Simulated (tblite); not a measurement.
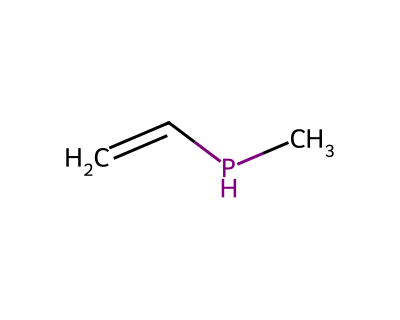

Source: calculation with tblite.

A structural formula.

Give its SMILES.

C=CPC

Give the formula, hydrogens included.

C3H7P.

An optimisation with GFN2-xTB gave a structure of which point group?

C1. Other conformers may differ.

Timing: the GFN2-xTB harmonic vibrations run behind this (11 atoms in its input) took 0.13 s on one thread of Arm Neoverse V2, with a peak memory of 0.18 GiB. The host was shared with other jobs.
